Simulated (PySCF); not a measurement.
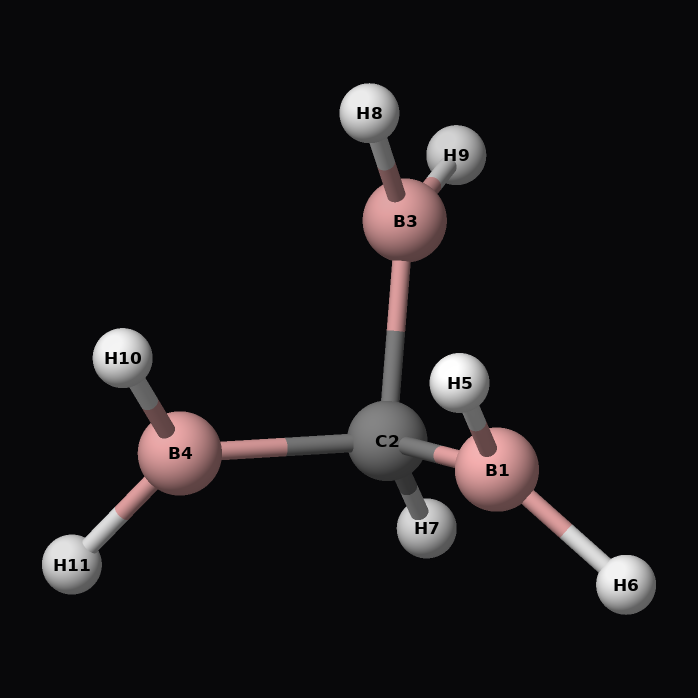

The computed structure is the end point of a PBE0-D3(BJ)/def2-SVP optimisation. No frequency run is at hand to confirm it as a minimum. Properties computed with B3LYP/pcJ-1 indirect spin-spin coupling, non-relativistic, gas phase (PySCF 2.14.0). Isotopes: 11B, 13C, 1H.

Give the spin–spin coupling constants of these pairs, with the number of bonds between them: B1/C2, C2/B4, B3/H8, B1/B3, B3/H7, B4/H7, B1/H8, B3/H10.

```tsv
pair	bonds apart	J (Hz)
B1, C2	1	29.5
C2, B4	1	29.6
B3, H8	1	142.6
B1, B3	2	−1.4
B3, H7	2	−0.8
B4, H7	2	−0.9
B1, H8	3	0.9
B3, H10	3	0.9
```

Timing: the B3LYP/pcJ-1 indirect spin-spin coupling run behind this (11 atoms in its input) needed 14 s on one thread of Arm Neoverse V2, with a peak memory of 0.74 GiB. The host was shared with other jobs.
